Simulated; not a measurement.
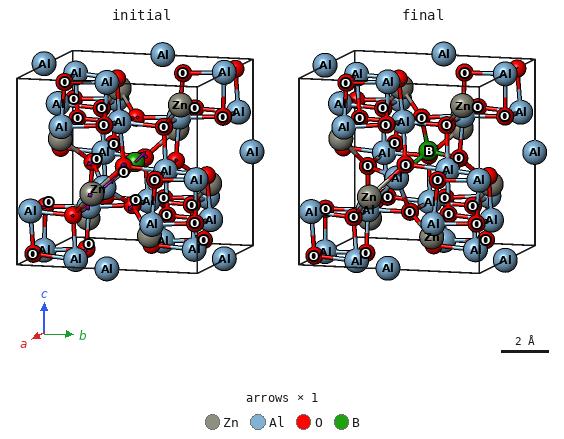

The structure of a defect cell of composition Zn$_{8}$Al$_{16}$O$_{32}$B before (left) and after (right) a relaxation, at one scale. The purple arrows give the displacements, at their true length.

Style: ball-and-stick. Shown: the cell of the calculation (origin shifted), slightly off an axis.

Level of theory: DFT, PBEsol, PAW, plane waves. Settings: plane-wave cutoff 420 eV; k-point mesh 1 × 1 × 1; mesh shifted by (0.25, 0.25, 0.25); collinear spin; atoms relaxed in a fixed cell; force threshold 0.03 eV/Å; at most 80 steps.

Question: What changed between the two?

Answer: The B atom moves most: 0.71 Å along [−1 1 1]. By element the largest moves are B 0.71 Å, Al 0.62 Å, O 0.45 Å, Zn 0.26 Å. The lattice vectors keep their values. Among the contacts that change: B–O 1.907 → 2.741 Å, B–O 1.892 → 2.721 Å, B–O 1.939 → 2.742 Å, Al–O 1.790 → 2.507 Å. New bonds form: B–O (1.87 → 1.56 Å), B–O (1.94 → 1.52 Å), B–O (1.94 → 1.56 Å). Bonds break: Al–O (1.79 → 2.51 Å). Bond angles that change, for instance: O–Al–B 63.5° → 91.2°, O–Al–B 64.2° → 91.7°, O–Al–O 107.7° → 135.0°. The energy falls by 12.447 eV per cell of the calculation in 12 geometry steps. The largest force component goes from 10 to 0.0094 eV/Å. The run took 81 s on 8 threads of Intel(R) Xeon(R) Platinum 8488C, peak memory 1.7 GiB.

Limits of the set-up: the periodic images lie only 8.1 Å apart, so the values are limited by the cell's size.
